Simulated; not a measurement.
**Geometry relaxation, with input and output: As**

System: As (Fm-3m, 1 atom in the cell).
Method: DFT, PBE, PAW with the program's default frozen-core files, scalar-relativistic, no spin polarisation.

The structure was built on a prototype by a generator; it need not be a known phase. It belongs to a series of runs on one base structure; here: cell relaxed at zero pressure. Figures and captions count atoms from 1; the log counts them from 0 in places.

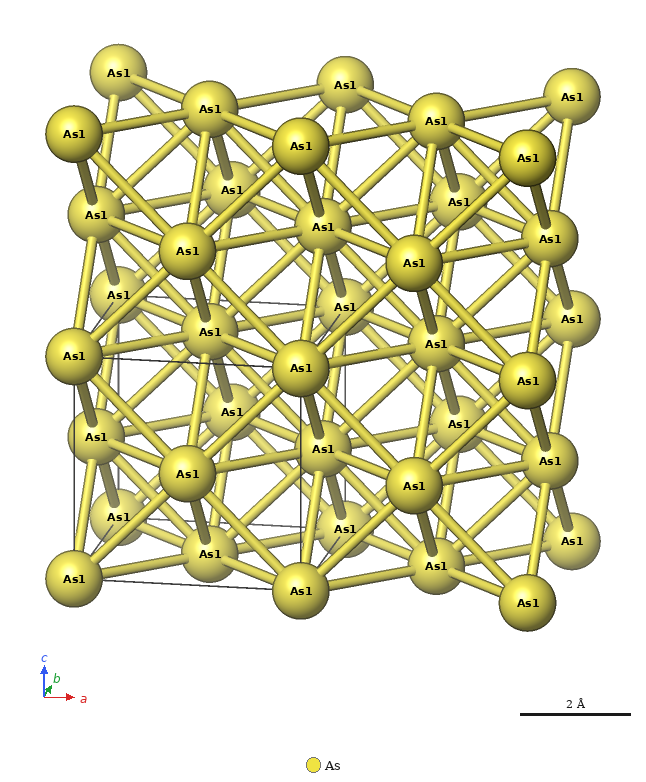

The input geometry (ball-and-stick view of the cell 4 times as large as that of the calculation, set on its symmetry axes, repeated 2 × 1 × 2, seen slightly off an axis; atoms are numbered from 1 in the order of the input). Near neighbours in the crystal (not all of them lie inside the picture): As has 12 As at 3.00 Å.

## Summary

```csv
quantity,value
outcome,converged
space group (tolerance 0.01 Å),Fm-3m (225)
electrons treated,15
free energy,−4855.5963 eV
Fermi energy,12.264 eV
pressure,−0.02 GPa
final volume,19.35 Å³
largest force (length of the vector) at the end,under 0.001 eV/Å
final cell,"a = 3.013 Å, b = 3.013 Å, c = 3.013 Å, α = 60.00°, β = 60.00°, γ = 60.00°"
hardware,"1 thread of Arm Neoverse V1, 24 GiB of memory available, shared host"
wall time,7.8 s
peak memory,0.31 GiB
```

## Input file
```yaml
crystal:
  lattice:
    - [0.0, 2.1179117921, 2.1179117921]
    - [2.1179117921, 0.0, 2.1179117921]
    - [2.1179117921, 2.1179117921, 0.0]
  atoms:
    - { symbol: As, position: [0.0, 0.0, 0.0] }
kpoints:
  mp_grid: { grid: [16, 16, 16] }
scf:
  occupations: { method: fermi_dirac, width: 0.1 }
hamiltonian:
  xc: pbe
  pseudopotentials: { kind: paw }
output:
  forces: true
  stress: true
relax:
  f_tol: 0.005
  max_steps: 40
  cell: {}
```

Launch command:
```bash
dft run input.yaml --threads 1 --pin off --max-ram 3584MiB --backend cpu --events-out ev --progress --plain --runs-dir out
```

## What the program printed
```
Engine: dft, aarch64-unknown-linux-gnu
Pseudopotentials: kind: paw
Pseudopotential: As, paw, valence charge 15, recommended cutoff 420 eV (normal), As.paw
Functional definition: PBE
  parameter kappa = 0.804
  parameter beta = 0.06672455060314922
  exchange = pbe_x(kappa = kappa, mu = beta*pi^2/3)
  correlation = pbe_c(beta = beta)
Crystal: 1 atoms, lattice volume = 19.000 Å³
Basis set: ecut = 420 eV, 339 PW (Γ), exchange–correlation on 48×48×48 points (8 copies of the dense FFT grid, shifted against one another)
Bands: 12, of which v1, the nominal top of the filled ones, is band 8 counted from 1 (7 counted from 0)
Symmetry: 48 space group operations
Space group: Fm-3m (ITA 225), of the structure as read, at distance tolerance 2.7e-5 Å
k-points: 145 of 4096
Non-local potential: As, projectors of the file, l = 0: 2, l = 1: 2, l = 2: 3, l = 3: 1
PAW form: soft (Blöchl's): semilocal exchange-correlation on the pseudo side does not see the compensation charge
PAW one-centre angular grid: As, 590 points (default); XC on 64 Gauss nodes
Initial density: superposition of atomic densities (neutral atoms: chi_scale 0, normalization atom), corrected by the library's trained network
Initial wavefunctions: pseudopotential atomic-orbital guess
Functional: x = pbe(κ = 0.804, μ = 0.2195149727645171), c = pbe(β = 0.06672455060314922)
SCF iter   1: F=—  HF=-4855.594640 eV  |F-HF|=—  |Δ(HF+E_count)|=         —  Δρ=1.31e-3  dr2=1.22e-4  ethr=1.77e-3  ⟨swp⟩=5.0  Hψ=10260  notcnv=0
preconditioner: auto → none  [metal: Δε(μ)=0.071 eV  Ē_g=14.997 eV  σ=0.100 eV  W_gap=0.18  n_scr=8 (ndim 8)  ℏωp=19.0 eV  f_vac=0.000  D(μ)=0.68/eV (n_scr^D=0)  sad-step TF]
SCF iter   2: F=—  HF=-4855.594730 eV  |F-HF|=—  |Δ(HF+E_count)|=   9.04e-5  Δρ=7.25e-4  dr2=3.79e-5  ethr=8.12e-7  ⟨swp⟩=2.6  Hψ=3934  notcnv=0
SCF iter   3: F=—  HF=-4855.594812 eV  |F-HF|=—  |Δ(HF+E_count)|=   8.12e-5  Δρ=2.78e-4  dr2=5.95e-6  ethr=2.53e-7  ⟨swp⟩=3.0  Hψ=2781  notcnv=0
SCF iter   4: F=—  HF=-4855.594824 eV  |F-HF|=—  |Δ(HF+E_count)|=   1.21e-5  Δρ=4.12e-5  dr2=2.85e-7  ethr=3.97e-8  ⟨swp⟩=2.0  Hψ=2054  notcnv=0
iter 5 did not close the SCF: its close was put off for the readings that it lacked (scf_convergence_deferred on its scf_iter line)
SCF iter   5: F=-4855.594824 eV  HF=-4855.594824 eV  |F-HF|=3.30e-8  |Δ(HF+E_count)|=   1.05e-7  Δρ=2.10e-5  dr2=6.74e-8  ethr=1.90e-9  ⟨swp⟩=2.1  Hψ=2751  notcnv=0
SCF iter   6: F=-4855.594824 eV  HF=-4855.594824 eV  |F-HF|=1.89e-9  |Δ(HF+E_count)|=   1.03e-8  Δρ=3.90e-6  dr2=2.58e-9  ethr=4.49e-10  ⟨swp⟩=2.2  Hψ=6133  notcnv=0
SCF 1 converged in 6 iterations: F = -4855.594824 eV  dr2 = 2.58e-9
  greatest PAW one-centre occupation: 0.999 electrons in one spin orbital (limit 2), on the As atom at site 0 (counted from 0), in its partial waves of l = 2
relax step   1: F+E_penalty+E_count = -4855.59482355 eV  Δ(F+E_penalty+E_count) = +0.000e0 eV  max|allowed force component| = 0.000e0 eV/Å  Δτ_max = 0.0000 Å  P = +1.448 GPa  Ω = 19.000 Å³  (6 SCF iters, dr2 threshold 1.00e-7 eV, accepted)
Crystal: 1 atoms, lattice volume = 19.541 Å³
Basis set: ecut = 420 eV, 387 PW (Γ), exchange–correlation on 48×48×48 points (8 copies of the dense FFT grid, shifted against one another)
Initial density: handed on by an earlier stage of this run
Initial wavefunctions: those handed on with the density
iter 1 solved again at ethr=9.16e-8 eV; its pass at ethr=3.10e-3 eV (dr2=1.37e-5 eV) is discarded
SCF iter   1: F=—  HF=-4855.595756 eV  |F-HF|=—  |Δ(HF+E_count)|=         —  Δρ=2.23e-4  dr2=1.04e-5  ethr=9.16e-8  ⟨swp⟩=3.1  Hψ=13895  notcnv=0
preconditioner: auto → none  [metal: Δε(μ)=0.073 eV  Ē_g=14.782 eV  σ=0.100 eV  W_gap=0.18  n_scr=8 (ndim 8)  ℏωp=18.8 eV  f_vac=0.000  D(μ)=0.69/eV (n_scr^D=0)]
SCF iter   2: F=—  HF=-4855.595761 eV  |F-HF|=—  |Δ(HF+E_count)|=   5.42e-6  Δρ=1.14e-4  dr2=2.21e-6  ethr=6.91e-8  ⟨swp⟩=2.0  Hψ=2610  notcnv=0
SCF iter   3: F=—  HF=-4855.595764 eV  |F-HF|=—  |Δ(HF+E_count)|=   3.00e-6  Δρ=2.98e-5  dr2=1.53e-7  ethr=1.47e-8  ⟨swp⟩=1.9  Hψ=2010  notcnv=0
SCF iter   4: F=-4855.595765 eV  HF=-4855.595765 eV  |F-HF|=6.95e-10  |Δ(HF+E_count)|=   1.80e-7  Δρ=3.99e-6  dr2=9.14e-10  ethr=6.67e-10  ⟨swp⟩=4.0  Hψ=5313  notcnv=0
SCF 2 converged in 4 iterations: F = -4855.595765 eV  dr2 = 9.14e-10
relax step   2: F+E_penalty+E_count = -4855.59576459 eV  Δ(F+E_penalty+E_count) = -9.410e-4 eV  max|allowed force component| = 0.000e0 eV/Å  Δτ_max = 0.0000 Å  P = -0.782 GPa  Ω = 19.541 Å³  energy of the carried Pulay correction = -8.673e-5 eV  (4 SCF iters, dr2 threshold 1.00e-7 eV, accepted)
Crystal: 1 atoms, lattice volume = 19.348 Å³
iter 1 solved again at ethr=1.21e-8 eV; its pass at ethr=3.10e-3 eV (dr2=1.82e-6 eV) is discarded
SCF iter   1: F=—  HF=-4855.596285 eV  |F-HF|=—  |Δ(HF+E_count)|=         —  Δρ=7.66e-5  dr2=1.22e-6  ethr=1.21e-8  ⟨swp⟩=2.9  Hψ=13543  notcnv=0
preconditioner: auto → none  [metal: Δε(μ)=0.072 eV  Ē_g=14.858 eV  σ=0.100 eV  W_gap=0.18  n_scr=8 (ndim 8)  ℏωp=18.9 eV  f_vac=0.000  D(μ)=0.69/eV (n_scr^D=0)]
SCF iter   2: F=—  HF=-4855.596286 eV  |F-HF|=—  |Δ(HF+E_count)|=   7.87e-7  Δρ=3.88e-5  dr2=2.56e-7  ethr=8.11e-9  ⟨swp⟩=2.0  Hψ=2609  notcnv=0
SCF iter   3: F=-4855.596286 eV  HF=-4855.596286 eV  |F-HF|=1.42e-8  |Δ(HF+E_count)|=   3.41e-7  Δρ=1.00e-5  dr2=1.76e-8  ethr=6.67e-10  ⟨swp⟩=4.0  Hψ=4929  notcnv=0
SCF 3 converged in 3 iterations: F = -4855.596286 eV  dr2 = 1.76e-8
relax step   3: F+E_penalty+E_count = -4855.59628634 eV  Δ(F+E_penalty+E_count) = -5.217e-4 eV  max|allowed force component| = 0.000e0 eV/Å  Δτ_max = 0.0000 Å  P = -0.024 GPa  Ω = 19.348 Å³  energy of the carried Pulay correction = -5.603e-5 eV  (3 SCF iters, dr2 threshold 1.00e-7 eV, accepted)
Initial wavefunctions: pseudopotential atomic-orbital guess (no wavefunctions were taken with the density)
iter 1 solved again at ethr=6.07e-8 eV; its pass at ethr=3.10e-3 eV (dr2=9.10e-6 eV) is discarded
SCF iter   1: F=—  HF=-4855.596346 eV  |F-HF|=—  |Δ(HF+E_count)|=         —  Δρ=1.63e-5  dr2=2.80e-8  ethr=6.07e-8  ⟨swp⟩=2.8  Hψ=14598  notcnv=0
SCF iter   2: F=—  HF=-4855.596346 eV  |F-HF|=—  |Δ(HF+E_count)|=   2.78e-7  Δρ=9.22e-6  dr2=8.10e-9  ethr=1.87e-10  ⟨swp⟩=2.4  Hψ=2819  notcnv=0
SCF iter   3: F=—  HF=-4855.596346 eV  |F-HF|=—  |Δ(HF+E_count)|=   1.62e-8  Δρ=1.49e-6  dr2=1.62e-10  ethr=5.40e-11  ⟨swp⟩=2.0  Hψ=2091  notcnv=0
SCF iter   4: F=—  HF=-4855.596346 eV  |F-HF|=—  |Δ(HF+E_count)|=  1.37e-10  Δρ=4.47e-7  dr2=1.42e-11  ethr=1.08e-12  ⟨swp⟩=2.0  Hψ=2818  notcnv=0
SCF iter   5: F=-4855.596346 eV  HF=-4855.596346 eV  |F-HF|=1.82e-12  |Δ(HF+E_count)|=  1.18e-11  Δρ=1.55e-8  dr2=1.96e-14  ethr=1.00e-12  ⟨swp⟩=4.7  Hψ=5670  notcnv=0
SCF 4 converged in 5 iterations: F = -4855.596346 eV  dr2 = 1.96e-14
relax step   4: F+E_penalty+E_count = -4855.59634605 eV  Δ(F+E_penalty+E_count) = -5.971e-5 eV  max|allowed force component| = 0.000e0 eV/Å  Δτ_max = 0.0000 Å  P = -0.023 GPa  Ω = 19.348 Å³  stress off target by 2.26e-2 GPa  SCF on the basis re-selected at this cell (its energy is not comparable with the rows above)  (5 SCF iters)
```

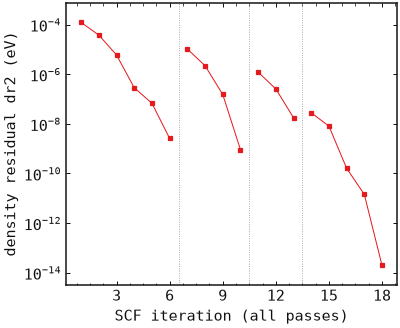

Convergence of the self-consistent field: density residual dr2 against the SCF iteration. The dotted lines part the SCF passes of the relaxation: geometry steps, rejected trials and re-solves on a re-selected basis. The passes take 6, 4, 3 and 5 iterations.

```
basis re-selected at this cell: Δ(F+E_penalty+E_count) = -5.971e-5 eV, ΔP = +0.002 GPa vs the last step (what re-selecting the basis moved, of the pressure what is left beyond the Pulay correction that the steps carried, after the strain that the cell walked since its last selection, with what the two solves' SCF thresholds leave and, on support functions, any second-order correction that the steps lacked; it is no measure of the basis error at this ecutwfc). This SCF's stress stands 2.26e-2 GPa from its target on what of the cell is left free (relax.cell.stress_tol is 5.00e-2 GPa) and its largest allowed force component is 0.00e0 eV/Å (relax.f_tol is 5.00e-3 eV/Å): within both
SCF converged after 5 iterations
Free energy (F): -4855.596346 eV
Harris-Foulkes:  -4855.596346 eV  (|F-HF|=1.82e-12)
Internal energy: -4855.574345 eV  (E = F + TS)
E sigma→0 (E₀):  -4855.585346 eV
Entropy (-TS):   -0.022001 eV (-22.001 meV/atom)
Fermi energy:    12.263704 eV
--- Per-component energies (eV) ---
  E_band       = -209.289059
  E_kinetic    = 101.695341
  E_local      = -1465.608040  (includes V_loc(G=0)·N_el)
  E_nonlocal   = -671.117562
  E_hartree    = 835.408674
  E_xc         = -79.150840
  E_vxc        = -79.086128  (∫ρ·V_xc dr)
  E_paw        = -1833.930144  (= ΣΔE_a)
  E_vpaw       = 234.009978  (= ΣTr[D̂ρ^β])
  E_aug_tail   = 0.000006  (compensation charges beyond the density's cutoff)
  E_ewald      = -1742.871781
  E_smearing   = -0.022001  (= −TS)
  E_closure    = 0.000000  (closes the sum)
  Σ components = -4855.596346   (vs F -4855.596346, Δ=0.00e0)
--- Forces (eV/Å), atoms counted from 1 ---
  atom   1  As    -0.00000000    -0.00000000    -0.00000000
  max |Σ_I F_I| component: 3.08e-32 eV/Å
--- Stress (GPa, compression-positive) ---
       -0.022614       0.000000       0.000000
        0.000000      -0.022614       0.000000
        0.000000       0.000000      -0.022614
  P = ⅓ Tr σ = -0.0226 GPa (-0.226 kbar)
--- Relaxed structure (3 steps of the walk, 3 accepted, 1 SCFs on fresh bases) ---
  F+E_penalty+E_count = -4855.59634605 eV   max|allowed force component| = 0.000e0 eV/Å   (the final SCF, on the basis selected at the relaxed cell)
  cell:  # Å, volume = 19.3480 Å³
    - [5.095372032895593e-35, 2.1307630834925524, 2.1307630834925524]
    - [2.1307630834925524, 2.8024546180925746e-33, 2.1307630834925524]
    - [2.1307630834925524, 2.1307630834925524, 7.133520846053826e-34]
  atoms:
    - { symbol: As, position: [0.0, 0.0, 0.0] }
```

## Trajectory as extended XYZ (Å, eV, eV/Å), 4 frames, from step=1 to step=4
```
1
Lattice="0.0000 2.1179 2.1179 2.1179 0.0000 2.1179 2.1179 2.1179 0.0000" Properties=species:S:1:pos:R:3:forces:R:3 step=1 energy=-4855.59482 pressure_GPa=1.45
As    0.0000    0.0000    0.0000    0.0000   0.0000   0.0000
1
Lattice="0.0000 2.1378 2.1378 2.1378 0.0000 2.1378 2.1378 2.1378 0.0000" Properties=species:S:1:pos:R:3:forces:R:3 step=2 energy=-4855.59577 pressure_GPa=-0.78
As    0.0000    0.0000    0.0000    0.0000   0.0000   0.0000
1
Lattice="0.0000 2.1308 2.1308 2.1308 0.0000 2.1308 2.1308 2.1308 0.0000" Properties=species:S:1:pos:R:3:forces:R:3 step=3 energy=-4855.59629 pressure_GPa=-0.02
As    0.0000    0.0000    0.0000    0.0000   0.0000   0.0000
1
Lattice="0.0000 2.1308 2.1308 2.1308 0.0000 2.1308 2.1308 2.1308 0.0000" Properties=species:S:1:pos:R:3:forces:R:3 step=4 energy=-4855.59635 pressure_GPa=-0.02
As    0.0000    0.0000    0.0000    0.0000   0.0000   0.0000
```
